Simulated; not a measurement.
# Geometry relaxation of Si8S (part 1 of 3)

- system: Si8S (slab, 9 atoms in the cell)
- method: DFT PBE+D3(BJ), scalar-relativistic, plane waves, PAW, PAW set soft_1, spin-polarised

The input holds or restrains some coordinates. Forces given for the steps count only the free coordinates. Figures and captions count atoms from 1; the log counts them from 0 in places.

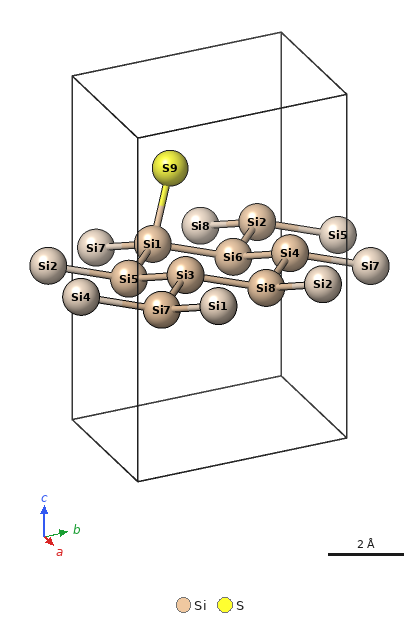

Figure 1. The input geometry (ball-and-stick view of the cell of the calculation, with the vacuum cut short, seen slightly off an axis; neighbours outside the cell are drawn fainter; atoms are numbered from 1 in the order of the input). An atom can appear more than once, as a periodic image. Near neighbours in the periodic cell (some may lie outside the picture): Si has 1 S at 2.09 Å and 3 Si at 2.27 Å; Si has 3 Si at 2.27 Å; S has 1 Si at 2.09 Å.

### Key numbers

```json
{"quantity": "outcome", "value": "converged under the restraints of the input"}
{"quantity": "electrons treated", "value": "38"}
{"quantity": "free energy", "value": "−5985.0022 eV"}
{"quantity": "work function, top face", "value": "5.50 eV"}
{"quantity": "work function, bottom face", "value": "4.59 eV"}
{"quantity": "Fermi energy", "value": "−2.612 eV"}
{"quantity": "gap on the k-point mesh", "value": "0.21 eV"}
{"quantity": "net moment of the cell", "value": "0.00 μB"}
{"quantity": "integrated absolute moment", "value": "0.00 μB"}
{"quantity": "final volume", "value": "818.99 Å³"}
{"quantity": "work function (upper face)", "value": "5.50 eV"}
{"quantity": "largest force (length of the vector) at the end, held atoms and coordinates included", "value": "0.923 eV/Å"}
{"quantity": "hardware", "value": "1 thread of Arm Neoverse N1, 98 GiB of memory available, shared host"}
{"quantity": "wall time", "value": "14 min"}
{"quantity": "peak memory", "value": "1.3 GiB"}
```

### Remarks

The program warns: some starting moments were not kept.

### The input
```yaml
crystal:
  lattice:
    - [7.6950509495, 0.0, 0.0]
    - [-3.8475254748, 6.6641096057, 0.0]
    - [0.0, 0.0, 15.9707979143]
  atoms:
    - { symbol: Si, position: [0.1666666667, 0.3333333333, 0.279935789] }
    - { symbol: Si, position: [0.1666666667, 0.8333333333, 0.279935789] }
    - { symbol: Si, position: [0.6666666667, 0.3333333333, 0.279935789] }
    - { symbol: Si, position: [0.6666666667, 0.8333333333, 0.279935789] }
    - { symbol: Si, position: [0.3333333333, 0.1666666667, 0.2504571169] }
    - { symbol: Si, position: [0.3333333333, 0.6666666667, 0.2504571169] }
    - { symbol: Si, position: [0.8333333333, 0.1666666667, 0.2504571169] }
    - { symbol: Si, position: [0.8333333333, 0.6666666667, 0.2504571169] }
    - { symbol: S, position: [0.1666666667, 0.4166666667, 0.4041625846], spin: 2.0 }
basis:
  ecutwfc: 420
kpoints:
  mp_grid: { grid: [6, 6, 1] }
hamiltonian:
  xc: pbe
  pseudopotentials: { kind: paw, paw: { folder: soft_1 } }
  dispersion: d3bj
scf:
  occupations: { method: gaussian, width: 0.1 }
output:
  forces: true
  eigenvalues: true
  populations: true
magnetization:
  spin_polarized: true
relax:
  adjacent_minimum: "off"
  f_tol: 0.025
  max_steps: 16
  constraints: [{ sites: [0, 1, 2, 3, 4, 5, 6, 7] }, { sites: [8], fix: xy }]
efield:
  axis: 3
  dipole_correction: true
  ramp_width: 0.04
```

Command:
```bash
dft run input.yaml --threads 1 --pin off --max-ram 3072MiB --backend cpu --events-out ev --progress --plain --runs-dir out
```

### Output
```
Engine: dft, aarch64-unknown-linux-gnu
Pseudopotentials: kind: paw
Pseudopotential: Si, paw, valence charge 4, recommended cutoff 420 eV (normal), [file]
Pseudopotential: S, paw, valence charge 6, recommended cutoff 420 eV (normal), [file]
Functional definition: PBE
  parameter kappa = 0.804
  parameter beta = 0.06672455060314922
  exchange = pbe_x(kappa = kappa, mu = beta*pi^2/3)
  correlation = pbe_c(beta = beta)
Crystal: 9 atoms, lattice volume = 818.993 Å³
Basis set: ecut = 420 eV, 15995 PW (Γ), exchange–correlation on 108×108×216 points (8 copies of the dense FFT grid, shifted against one another)
Bands: 29, of which v1, the nominal top of the filled ones, is band 19 counted from 1 (18 counted from 0)
Symmetry: 1 space group operations
k-points: 20 of 36 (time reversal used)
Non-local potential: Si, projectors of the file, l = 0: 2, l = 1: 2, l = 2: 1
Non-local potential: S, projectors of the file, l = 0: 2, l = 1: 2, l = 2: 1
PAW form: soft (Blöchl's): semilocal exchange-correlation on the pseudo side does not see the compensation charge
PAW one-centre angular grid: Si, 110 points (default); XC on 64 Gauss nodes
PAW one-centre angular grid: S, 110 points (default); XC on 64 Gauss nodes
Initial density: superposition of atomic densities (neutral atoms: chi_scale 0, normalization atom)
Starting moments: Σ|m| = 2 μB on 1 of 9 sites
Initial wavefunctions: pseudopotential atomic-orbital guess
Functional: x = pbe(κ = 0.804, μ = 0.2195149727645171), c = pbe(β = 0.06672455060314922)
SCF iter   1: F=—  HF=-5985.901102 eV  |F-HF|=—  |Δ(HF+E_count)|=         —  Δρ=1.57e-2 (↑1.20e-2 ↓1.57e-2)  dr2=5.57e0  dr2_m=5.22e-1  M=0.084 μB ∫|m|=0.639 μB  β_m=0.30  ethr=3.10e-3  p=0.000 e·Å  D=1.99e-8 V/Å  ΔV_dip=-0.00 eV  dr2_dipole=1.97e-1  V_vac-E_F(+/−)=6.14/6.14 eV  ⟨swp⟩=14.7  Hψ=9993  notcnv=0
efield: sawtooth ramp at fractional position 0.8073 (placed from the atoms, in the widest stretch of the axis that holds none; the zero of the levels goes with the place), width 0.0400; the density the first Hamiltonian is built on has a dipole p = 0.000 e·Å; the dipole correction subtracts the counter field D = 1.99e-8 V/Å, which shifts the + side's vacuum level by -0.00 eV against the − side's; the planar-averaged density in the ramp window peaks in size at 4.5e-8 e/Å³
preconditioner: auto → LDOS  [metal: Δε(μ)=0.048 eV  Ē_g=7.247 eV  σ=0.100 eV  W_gap=0.26  n_scr=56 (ndim 8)  ℏωp=7.8 eV  f_vac=0.614  D(μ)=1.62/eV (n_scr^D=2)]
spin=Collinear: LDOS preconditioning applied to the charge; magnetization (m = ρ↑ − ρ↓) channel mixes plain (no charge-response kernel on spin).
SCF iter   2: F=—  HF=-5985.203638 eV  |F-HF|=—  |Δ(HF+E_count)|=   6.97e-1  Δρ=1.07e-2 (↑8.10e-3 ↓1.07e-2)  dr2=2.17e0  dr2_m=2.76e-1  M=0.068 μB ∫|m|=0.555 μB  β_m=0.30  ethr=3.10e-3  p=-0.089 e·Å  D=-1.97e-2 V/Å  ΔV_dip=0.31 eV  dr2_dipole=7.95e-2  V_vac-E_F(+/−)=5.85/5.53 eV  ⟨swp⟩=3.9  Hψ=2572  notcnv=0  defer=117  κ⁻¹=1.0e0(r=1)
SCF iter   3: F=—  HF=-5984.815374 eV  |F-HF|=—  |Δ(HF+E_count)|=   3.88e-1  Δρ=4.63e-3 (↑4.63e-3 ↓4.46e-3)  dr2=9.07e-2  dr2_m=1.35e-1  M=0.112 μB ∫|m|=0.543 μB  β_m=0.30  ethr=3.10e-3  p=-0.231 e·Å  D=-5.09e-2 V/Å  ΔV_dip=0.81 eV  dr2_dipole=4.76e-4  V_vac-E_F(+/−)=5.44/4.63 eV  ⟨swp⟩=3.5  Hψ=2338  notcnv=0  defer=116  κ⁻¹=1.5e-2(r=2)
SCF iter   4: F=—  HF=-5984.884191 eV  |F-HF|=—  |Δ(HF+E_count)|=   6.88e-2  Δρ=3.59e-3 (↑3.34e-3 ↓3.59e-3)  dr2=2.89e-2  dr2_m=8.39e-2  M=0.059 μB ∫|m|=0.466 μB  β_m=0.30  ethr=2.39e-4  p=-0.227 e·Å  D=-5.01e-2 V/Å  ΔV_dip=0.80 eV  dr2_dipole=1.84e-3  V_vac-E_F(+/−)=5.48/4.68 eV  ⟨swp⟩=3.0  Hψ=2244  notcnv=0  defer=103  κ⁻¹=7.7e-3(r=3)
SCF iter   5: F=—  HF=-5984.928554 eV  |F-HF|=—  |Δ(HF+E_count)|=   4.44e-2  Δρ=2.60e-3 (↑2.58e-3 ↓2.60e-3)  dr2=4.53e-3  dr2_m=4.97e-2  M=0.042 μB ∫|m|=0.413 μB  β_m=0.30  ethr=7.61e-5  p=-0.247 e·Å  D=-5.45e-2 V/Å  ΔV_dip=0.87 eV  dr2_dipole=3.95e-4  V_vac-E_F(+/−)=5.48/4.60 eV  ⟨swp⟩=1.8  Hψ=1347  notcnv=0  defer=103  κ⁻¹=4.7e-4(r=4)
SCF iter   6: F=—  HF=-5984.956001 eV  |F-HF|=—  |Δ(HF+E_count)|=   2.74e-2  Δρ=2.02e-3 (↑1.97e-3 ↓2.02e-3)  dr2=4.82e-4  dr2_m=2.99e-2  M=0.031 μB ∫|m|=0.367 μB  β_m=0.30  ethr=1.19e-5  p=-0.258 e·Å  D=-5.71e-2 V/Å  ΔV_dip=0.91 eV  dr2_dipole=1.53e-5  V_vac-E_F(+/−)=5.49/4.58 eV  ⟨swp⟩=2.0  Hψ=1835  notcnv=0  defer=103  κ⁻¹=4.4e-5(r=5)
SCF iter   7: F=—  HF=-5984.971993 eV  |F-HF|=—  |Δ(HF+E_count)|=   1.60e-2  Δρ=1.60e-3 (↑1.52e-3 ↓1.60e-3)  dr2=4.36e-4  dr2_m=1.83e-2  M=0.022 μB ∫|m|=0.327 μB  β_m=0.33  ethr=1.27e-6  p=-0.259 e·Å  D=-5.72e-2 V/Å  ΔV_dip=0.91 eV  dr2_dipole=5.54e-5  V_vac-E_F(+/−)=5.50/4.59 eV  ⟨swp⟩=2.5  Hψ=1953  notcnv=0  defer=103
Mixer restart at iter 7: flushing history
spin-set hold released at iteration 7 (site moments contracting): the magnetisation degrees of freedom join the quasi-Newton model from the next iteration; the mixer history was flushed
SCF iter   8: F=—  HF=-5984.982440 eV  |F-HF|=—  |Δ(HF+E_count)|=   1.04e-2  Δρ=1.24e-3 (↑1.16e-3 ↓1.24e-3)  dr2=3.65e-4  dr2_m=1.08e-2  M=0.016 μB ∫|m|=0.291 μB  β_m=0.65  ethr=1.15e-6  p=-0.260 e·Å  D=-5.75e-2 V/Å  ΔV_dip=0.92 eV  dr2_dipole=4.32e-5  V_vac-E_F(+/−)=5.51/4.59 eV  ⟨swp⟩=2.0  Hψ=1841  notcnv=0  defer=103
density mixer auto → msr1: a metal under ldos (density of states about μ 0.52 of a free-electron gas's, 56 screened modes)
SCF iter   9: F=—  HF=-5984.998326 eV  |F-HF|=—  |Δ(HF+E_count)|=   1.59e-2  Δρ=1.70e-4 (↑1.70e-4 ↓1.34e-4)  dr2=9.09e-5  dr2_m=1.71e-4  M=-0.000 μB ∫|m|=0.156 μB  β_m=0.82  ethr=9.62e-7  p=-0.265 e·Å  D=-5.87e-2 V/Å  ΔV_dip=0.94 eV  dr2_dipole=9.68e-6  V_vac-E_F(+/−)=5.53/4.59 eV  ⟨swp⟩=3.6  Hψ=2647  notcnv=0  defer=103
SCF iter  10: F=—  HF=-5984.998769 eV  |F-HF|=—  |Δ(HF+E_count)|=   4.43e-4  Δρ=1.05e-4 (↑8.86e-5 ↓1.05e-4)  dr2=1.57e-5  dr2_m=6.94e-5  M=-0.000 μB ∫|m|=0.129 μB  β_m=0.91  ethr=2.39e-7  p=-0.264 e·Å  D=-5.84e-2 V/Å  ΔV_dip=0.93 eV  dr2_dipole=1.96e-6  V_vac-E_F(+/−)=5.52/4.59 eV  ⟨swp⟩=2.9  Hψ=2348  notcnv=0  defer=103
SCF iter  11: F=—  HF=-5984.999063 eV  |F-HF|=—  |Δ(HF+E_count)|=   2.94e-4  Δρ=5.54e-5 (↑5.54e-5 ↓4.86e-5)  dr2=3.00e-5  dr2_m=1.84e-5  M=-0.001 μB ∫|m|=0.091 μB  β_m=0.95  ethr=4.11e-8  p=-0.266 e·Å  D=-5.87e-2 V/Å  ΔV_dip=0.94 eV  dr2_dipole=2.54e-6  V_vac-E_F(+/−)=5.53/4.59 eV  ⟨swp⟩=19.9  Hψ=9651  notcnv=0
SCF iter  12: F=—  HF=-5984.999157 eV  |F-HF|=—  |Δ(HF+E_count)|=   9.32e-5  Δρ=3.81e-5 (↑3.19e-5 ↓3.81e-5)  dr2=1.74e-5  dr2_m=8.42e-6  M=-0.001 μB ∫|m|=0.066 μB  β_m=0.98  ethr=4.14e-8  p=-0.264 e·Å  D=-5.84e-2 V/Å  ΔV_dip=0.93 eV  dr2_dipole=1.75e-6  V_vac-E_F(+/−)=5.53/4.59 eV  ⟨swp⟩=3.6  Hψ=2626  notcnv=0
SCF iter  13: F=—  HF=-5984.999214 eV  |F-HF|=—  |Δ(HF+E_count)|=   5.78e-5  Δρ=2.48e-5 (↑2.40e-5 ↓2.48e-5)  dr2=7.63e-6  dr2_m=3.84e-6  M=-0.001 μB ∫|m|=0.045 μB  β_m=0.97  ethr=4.11e-8  p=-0.265 e·Å  D=-5.85e-2 V/Å  ΔV_dip=0.93 eV  dr2_dipole=1.47e-8  V_vac-E_F(+/−)=5.53/4.59 eV  ⟨swp⟩=9.8  Hψ=6428  notcnv=0
SCF iter  14: F=—  HF=-5984.999250 eV  |F-HF|=—  |Δ(HF+E_count)|=   3.54e-5  Δρ=1.40e-5 (↑1.32e-5 ↓1.40e-5)  dr2=2.61e-6  dr2_m=1.20e-6  M=-0.000 μB ∫|m|=0.025 μB  β_m=0.95  ethr=2.01e-8  p=-0.265 e·Å  D=-5.86e-2 V/Å  ΔV_dip=0.94 eV  dr2_dipole=1.33e-8  V_vac-E_F(+/−)=5.53/4.59 eV  ⟨swp⟩=9.0  Hψ=6264  notcnv=0
SCF iter  15: F=—  HF=-5984.999264 eV  |F-HF|=—  |Δ(HF+E_count)|=   1.39e-5  Δρ=6.12e-6 (↑6.12e-6 ↓4.93e-6)  dr2=9.46e-7  dr2_m=1.69e-7  M=-0.000 μB ∫|m|=0.009 μB  β_m=0.84  ethr=6.86e-9  p=-0.265 e·Å  D=-5.85e-2 V/Å  ΔV_dip=0.93 eV  dr2_dipole=1.85e-11  V_vac-E_F(+/−)=5.53/4.59 eV  ⟨swp⟩=8.8  Hψ=6046  notcnv=0
SCF iter  16: F=—  HF=-5984.999265 eV  |F-HF|=—  |Δ(HF+E_count)|=   1.80e-6  Δρ=2.04e-6 (↑1.99e-6 ↓2.04e-6)  dr2=1.24e-7  dr2_m=2.37e-8  M=-0.000 μB ∫|m|=0.002 μB  β_m=0.78  ethr=2.49e-9  p=-0.265 e·Å  D=-5.85e-2 V/Å  ΔV_dip=0.93 eV  dr2_dipole=2.37e-9  V_vac-E_F(+/−)=5.53/4.59 eV  ⟨swp⟩=7.1  Hψ=5165  notcnv=0
SCF iter  17: F=—  HF=-5984.999266 eV  |F-HF|=—  |Δ(HF+E_count)|=   1.54e-7  Δρ=1.09e-6 (↑1.09e-6 ↓8.77e-7)  dr2=1.28e-8  dr2_m=6.61e-9  M=-0.000 μB ∫|m|=0.001 μB  β_m=0.79  ethr=3.27e-10  p=-0.265 e·Å  D=-5.85e-2 V/Å  ΔV_dip=0.93 eV  dr2_dipole=1.69e-13  V_vac-E_F(+/−)=5.53/4.59 eV  ⟨swp⟩=4.4  Hψ=3261  notcnv=0
SCF iter  18: F=-5984.999266 eV  HF=-5984.999266 eV  |F-HF|=2.24e-9  |Δ(HF+E_count)|=   2.79e-8  Δρ=4.77e-7 (↑3.70e-7 ↓4.77e-7)  dr2=1.83e-9  dr2_m=1.24e-9  M=-0.000 μB ∫|m|=0.000 μB  ethr=3.36e-11  p=-0.265 e·Å  D=-5.85e-2 V/Å  ΔV_dip=0.93 eV  dr2_dipole=4.70e-11  V_vac-E_F(+/−)=5.53/4.59 eV  ⟨swp⟩=3.7  Hψ=2825  notcnv=0
WARN: the starting moments were not kept: the SCF closed with an absolute magnetisation of 2.7e-4 μB, where they sum to 2 μB in size (1 site). That is at most 0.1 of that sum. Measured as dr2_m measures the in/out step, that magnetisation stands 2.4e-9 eV from none, at or under the dr2_threshold of 1.6e-5 eV: it is no larger than a step whose dr2_m would equal this threshold. The system may hold no moment; this SCF shows only that its start led to no more than that. To try another start: raise the starting moments (crystal.atoms[].spin, magnetization.per_species, magnetization.initial_magnetization, or on a non-collinear deck that types none of these the spinor_matrix: blocks that start its atoms; where the total moment is fixed, keep their sum and leave initial_magnetization as it is; typed ones take the place of any that the run laid by itself, positive ones on a crystal's lanthanoids without a Hubbard term where scf.initial_density.shell_occupations: [] is typed) or, if the notice of its spin-set hold's release reads "site moments contracting" or "site moments show no strong build", lengthen the hold (scf.mixing.spin_hold: { on: { confirm: 4 } }). Each may lead to a state that holds a moment. A second SCF, from the converged charge density, with the starting moments and any scf.initial_density.shell_occupations laid on it anew, would have followed, and was not run: the deck does not ask for one (magnetization.retry_lost_moments is false, the default). To let it run, set magnetization.retry_lost_moments: true and run the deck again, where that key's refused combinations let it; where memory then withholds it, that run's warning says so.
SCF 1 converged in 18 iterations: F = -5984.999266 eV  dr2 = 1.83e-9
  greatest PAW one-centre occupation: 0.870 electrons in one spin orbital (limit 2), on the S atom at site 8 (counted from 0), in its partial waves of l = 0
relax step   1: F+E_penalty+E_count = -5984.99926566 eV  Δ(F+E_penalty+E_count) = +0.000e0 eV  max|allowed force component| = 3.079e-1 eV/Å  Δτ_max = 0.0000 Å  (18 SCF iters, dr2 threshold 1.56e-5 eV, accepted)
Initial density: handed on by an earlier stage of this run
Starting moments: Σ|m| = 2 μB on 1 of 9 sites; this step starts from the density that it was given
Initial wavefunctions: those handed on with the density
iter 1 solved again at ethr=3.20e-6 eV; its pass at ethr=3.10e-3 eV (dr2=1.21e-3 eV) is discarded
```
